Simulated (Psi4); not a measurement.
# ClHSb (SMILES [Cl][SbH]) at U-r2SCAN0/STO-3G (DKH3)

Aim: the electrostatic solvation energy at fixed shape (ddPCM, water) of ClHSb at U-r2SCAN0/STO-3G (DKH3), from 2 runs. Input form: a Python script.

Program for the calculation: Psi4 1.11.

**1. Starting point**

ClHSb has 3 atoms, charge 0, and is taken as a doublet. SMILES: `[Cl][SbH]`. The coordinates come from a PBE0-D4/def2-TZVP relaxation.

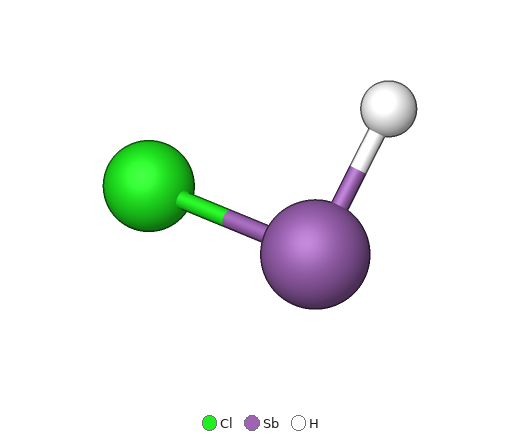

The structure, seen from a chosen angle (chlorine green, antimony purple, hydrogen white).

**2. The energy at U-r2SCAN0/STO-3G (DKH3)**

clhsb.xyz

```xyz
3
ClHSb
Cl     1.433600     0.355900     0.815000
Sb    -0.627500     0.630800    -0.272300
H     -0.817000    -1.051500    -0.556000
```

run.py

```python
import psi4

psi4.set_memory(1600000000)
psi4.set_num_threads(1)
psi4.set_output_file('psi4.out', False)

with open('clhsb.xyz') as f:
    atoms = ''.join(f.readlines()[2:])
molecule = psi4.geometry('0 2\n' + atoms + 'symmetry c1\nno_reorient\nno_com')

psi4.set_options({
    'reference': 'uks',
    'scf_type': 'pk',
    'relativistic': 'dkh',
    'dkh_order': 3,
})

energy_value = psi4.energy("r2scan0/STO-3G", molecule=molecule)
print('E =', round(energy_value, 9))
```

Started as:

```bash
$ python run.py
```

psi4.out:

```text
Psi4 1.11 release

Relativistic analytic gradients are not implemented yet, re-routing to finite differences.

   => Loading Basis Set <=

    Name: STO-3G
    Role: ORBITAL
    Keyword: BASIS

         ---------------------------------------------------------
                                   SCF
                              UKS Reference
                        1 Threads,   1525 MiB Core
         ---------------------------------------------------------

  ==> Geometry <==

    Molecular point group: c1
    Full point group: C1

    Geometry (in Angstrom), charge = 0, multiplicity = 2:

[... 143 lines left out ...]
                        Total Energy        Delta E     RMS |[F,P]|
[... 4 lines left out ...]
   @UKS iter   3: -6822.00147435695544   -3.09973e-02   5.73296e-04 ADIIS/DIIS
[... 3 lines left out ...]
   @UKS iter   7: -6822.00228606462133   -7.34030e-07   2.81888e-06 DIIS
[... 11 lines left out ...]
   @S^2 Expected:                7.500000000E-01
[... 32 lines left out ...]
    Final Occupation by Irrep:
[... 12 lines left out ...]
    Two-Electron Energy =                2915.3823580305202086
[... 3 lines left out ...]
    Total Energy =                      -6822.0022861042216391
[... 1 line left out ...]
  UHF NO Occupations:
  HONO-2 :   33  A 1.9993888
  HONO-1 :   34  A 1.9990604
  HONO-0 :   35  A 1.0000000
  LUNO+0 :   36  A 0.0009396
  LUNO+1 :   37  A 0.0006112

Computation Completed

Properties will be evaluated at   0.000000,   0.000000,   0.000000 [a0]

Properties computed using the SCF density matrix

 Multipole Moments:

 ------------------------------------------------------------------------------------
     Multipole            Electronic (a.u.)      Nuclear  (a.u.)        Total (a.u.)
 ------------------------------------------------------------------------------------

 L = 1.  Multiply by 2.5417464519 to convert [e a0] to [Debye]
 Dipole X            :         15.1560249          -15.9649732           -0.8089484
 Dipole Y            :        -70.4793491           70.2403642           -0.2389850
 Dipole Z            :          0.6476546           -1.1117259           -0.4640712
 Magnitude           :                                                    0.9627426

 ------------------------------------------------------------------------------------

	total time  =          1 seconds =       0.02 minutes
```

Standard output:

```text
E = -6822.002286104
```

It took 2.6 s on 1 thread of Intel Xeon 6975P-C (Granite Rapids), shared host; peak memory 0.3 GiB.

**3. The energy at U-r2SCAN0/STO-3G (DKH3, ddPCM water)**

clhsb.py

```python
import psi4

psi4.set_memory(1600000000)
psi4.set_num_threads(1)
psi4.core.set_output_file('clhsb.out', False)

geom = psi4.geometry("""
0 2
Cl
Sb 1 2.346471
H 2 1.716546 1 93.3673
symmetry c1
no_reorient
no_com
""")

options = {'reference': 'uks', 'scf_type': 'pk', 'relativistic': 'dkh', 'dkh_order': 3, 'ddx': True, 'ddx_model': 'pcm', 'ddx_solvent': 'water', 'ddx_radii_set': 'uff'}
psi4.set_options(options)

result, w = psi4.energy('r2scan0/STO-3G', return_wfn=True)
print(f'total energy {result:.8f} hartree = {result * 27.211386:.5f} eV')
for k, v in sorted(psi4.core.scalar_variables().items()):
    print(f'{k:45s} {v:18.10f}')
```

Started as:

```bash
$ python clhsb.py
```

clhsb.out:

```text
Relativistic analytic gradients are not implemented yet, re-routing to finite differences.
  PCM or DDX continuum solvation does not make use of molecular symmetry: further calculations in C1 point group.

   => Loading Basis Set <=

    Name: STO-3G
    Role: ORBITAL
    Keyword: BASIS

         ---------------------------------------------------------
                                   SCF
                              UKS Reference
                        1 Threads,   1525 MiB Core
         ---------------------------------------------------------

  ==> Geometry <==

    Molecular point group: c1
    Full point group: Cs

    Geometry (in Angstrom), charge = 0, multiplicity = 2:

[... 202 lines left out ...]
   @UKS iter SAD: -6819.69747174756776   -6.81970e+03   0.00000e+00
[... 3 lines left out ...]
   @UKS iter   4: -6822.00707252638404   -2.34234e-04   6.48213e-05 DIIS
[... 3 lines left out ...]
   @UKS iter   8: -6822.00709315724725   -6.42194e-09   2.52673e-07 DIIS
[... 11 lines left out ...]
   @S^2 Observed:                7.531478621E-01
[... 38 lines left out ...]
  @UKS Final Energy: -6822.00709315724725
[... 6 lines left out ...]
    DFT Exchange-Correlation Energy =    -147.2817450180774301
[... 3 lines left out ...]
    Total Energy =                      -6822.0070931572472546
[... 1 line left out ...]
  UHF NO Occupations:
  HONO-2 :   33  A 1.9994080
  HONO-1 :   34  A 1.9990174
  HONO-0 :   35  A 1.0000000
  LUNO+0 :   36  A 0.0009826
  LUNO+1 :   37  A 0.0005920

Computation Completed

Properties will be evaluated at   0.000000,   0.000000,   0.000000 [a0]

Properties computed using the SCF density matrix

 Multipole Moments:

 ------------------------------------------------------------------------------------
     Multipole            Electronic (a.u.)      Nuclear  (a.u.)        Total (a.u.)
 ------------------------------------------------------------------------------------

 L = 1.  Multiply by 2.5417464519 to convert [e a0] to [Debye]
 Dipole X            :         -1.4016800            1.8028139            0.4011340
 Dipole Y            :         -8.1624280            7.0764925           -1.0859355
 Dipole Z            :          0.0000000            0.0000000            0.0000000
 Magnitude           :                                                    1.1576547

 ------------------------------------------------------------------------------------

	total time  =          3 seconds =       0.05 minutes
```

Standard output:

```text
total energy -6822.00709316 hartree = -185636.26831 eV
CURRENT ENERGY                                  -6822.0070931572
CURRENT REFERENCE ENERGY                        -6822.0070931572
DD SOLVATION ENERGY                                -0.0054081641
DFT FUNCTIONAL TOTAL ENERGY                     -6822.0016849932
DFT TOTAL ENERGY                                -6822.0016849932
DFT VV10 ENERGY                                     0.0000000000
DFT XC ENERGY                                    -147.2817450181
GRID ELECTRONS ALPHA                               34.9999980557
GRID ELECTRONS BETA                                33.9999975060
GRID ELECTRONS TOTAL                               68.9999955617
NUCLEAR REPULSION ENERGY                          214.2596674780
ONE-ELECTRON ENERGY                             -9804.3054247190
PCM POLARIZATION ENERGY                             0.0000000000
PE ENERGY                                           0.0000000000
SCF ITERATION ENERGY                            -6822.0070931572
SCF ITERATIONS                                      8.0000000000
SCF TOTAL ENERGY                                -6822.0070931572
TWO-ELECTRON ENERGY                              2915.3258172659
XC GRID RADIAL POINTS                              75.0000000000
XC GRID SPHERICAL POINTS                          302.0000000000
XC GRID TOTAL POINTS                            60795.0000000000
```

It took 3.9 s on 1 thread of Intel Xeon 6975P-C (Granite Rapids), shared host; peak memory 0.31 GiB.

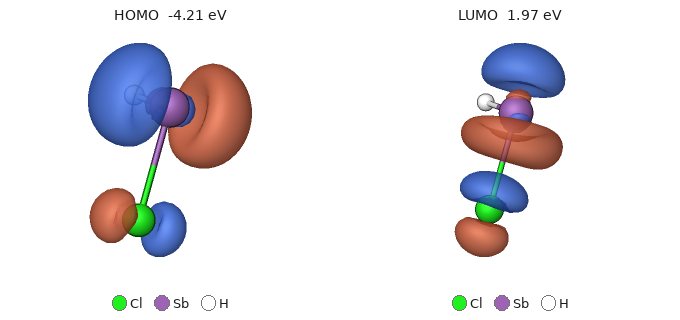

Frontier orbitals of this run, surfaces at ±0.2 Å^-3/2.

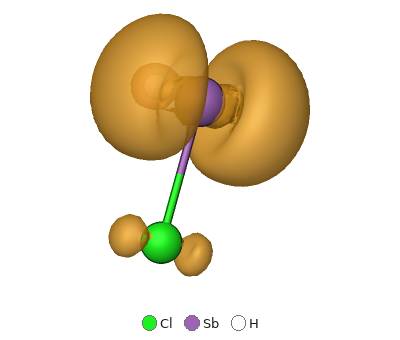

Spin density, surfaces at ±0.03 e/Å³.

**4. Summary of results**

Level: U-r2SCAN0/STO-3G (DKH3).

| quantity | value |
| --- | --- |
| gas phase: total energy | -6822.00229 Eh |
| gas phase: dipole moment | 2.45 D |
| gas phase: HOMO energy (highest over α and β) | -4.59 eV |
| gas phase: LUMO energy (lowest over α and β) | -0.75 eV |
| gas phase: ⟨S²⟩ | 0.753 |
| ddPCM, water: total energy | -6822.00709 Eh |
| ddPCM, water: dipole moment | 2.94 D |
| ddPCM, water: HOMO energy (highest over α and β) | -4.21 eV |
| ddPCM, water: LUMO energy (lowest over α and β) | -0.31 eV |
| ddPCM, water: solvent term in the energy | -14.2 kJ/mol |
| ddPCM, water: ⟨S²⟩ | 0.753 |
| energy change from gas to solvent at fixed shape | -0.131 eV |

In words: The solvent model (ddPCM, water) lowers the energy by 0.13 eV (−12.6 kJ/mol) at the same shape. It holds the electrostatic part alone, without cavity or dispersion terms. The basis (gas phase) was contracted for non-relativistic atoms, which limits what the relativistic Hamiltonian can do in the core. The basis (ddPCM, water) was contracted for non-relativistic atoms, which limits what the relativistic Hamiltonian can do in the core.
